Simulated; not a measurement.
Single-point calculation, with input and output: Si$_{3}$H$_{7}$ (charge +1)

Si$_{3}$H$_{7}$, charge +1, computed with RPA (PBE)/def2-SVP, RKS.

The geometry was optimised with B3LYP/def2-SVP.

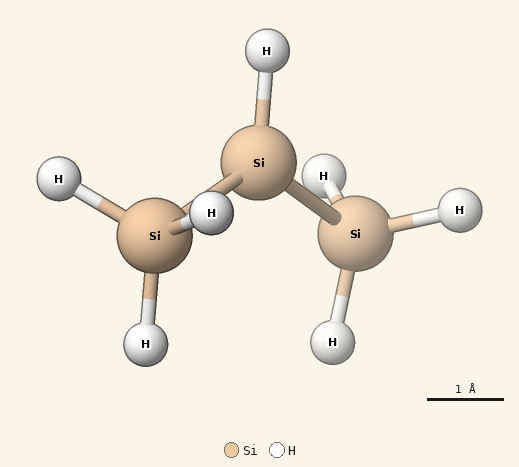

*The structure as given in the input (ball-and-stick view, seen at a tilt).*

Bond lengths as drawn: H–Si 1.48 to 1.49 Å and Si–Si 2.38 Å.

## Input
```yaml
crystal:
  periodic: [false, false, false]
  atoms:
    - {symbol: Si, position_ang: [-1.482506, 0.887479, -1.341905]}
    - {symbol: Si, position_ang: [0.569306, 0.287390, -0.290003]}
    - {symbol: Si, position_ang: [1.072561, -1.152414, 1.540358]}
    - {symbol: H, position_ang: [-2.552277, 0.043410, -0.761738]}
    - {symbol: H, position_ang: [-1.225586, 0.654546, -2.787316]}
    - {symbol: H, position_ang: [-1.597240, 2.331889, -0.999725]}
    - {symbol: H, position_ang: [1.763971, 0.980191, -0.858701]}
    - {symbol: H, position_ang: [-0.174901, -1.854669, 1.920002]}
    - {symbol: H, position_ang: [1.563839, -0.191866, 2.566308]}
    - {symbol: H, position_ang: [2.145833, -2.036955, 1.015820]}
basis:
  gaussian:
    orbitals: def2-SVP
total_charge: 1
hamiltonian:
  xc: pbe
correlation:
  method: rpa
  frozen_orbitals: {H: 0, Si: 5}
```

Hardware: 1 thread of Arm Neoverse V2, 24 GiB of memory available, shared host.

Launched with:
```bash
dft run input.yaml --threads 1 --pin off --max-ram 3480MiB --events-out events.jsonl --progress --plain --runs-dir runs
```

## Log
```
Functional definition: PBE
  name "PBE"
  parameter kappa = 0.804
  parameter beta = 0.06672455060314922
  exchange = pbe_x(kappa = kappa, mu = beta*pi^2/3)
  correlation = pbe_c(beta = beta)
861 factors; integrals over basis functions are off by at most 1.2e-3 eV
mean field evaluation 1: about -23715.8824 eV, gradient 1.9e1 eV
mean field evaluation 2: about -23715.8805 eV, gradient 2.0e1 eV
mean field evaluation 4: about -23717.5431 eV, gradient 6.5e0 eV
mean field evaluation 8: about -23717.7438 eV, gradient 7.0e-2 eV
mean field evaluation 16: about -23717.7438 eV, gradient 2.1e-6 eV
mean field -23717.74379893 eV, -871.6110081464 hartree, gradient 2.1e-6 eV, S^2 0.000000; 0 other end points of the search recorded, 0 dependent functions left out
15 core orbitals not correlated: weight in the atoms' cores, before any rotation towards them, 1.000 or more for the frozen orbitals, at most 0.000 for the correlated occupied ones
reference -23680.88588795 eV, -870.2565049012 hartree; 9, 9 occupied and 65, 65 virtual orbitals, 861 factors
Total energy: -23697.17446557 eV, -870.8550990879 hartree
```

## Key numbers

```tsv
quantity	value
outcome	converged
total energy	−870.855099 hartree
SCF energy	−871.611010 hartree
correlation energy	−0.598594 hartree
basis functions	89
SCF solution under orbital rotations	stable
wall time	3 s
peak memory	0.13 GiB
```
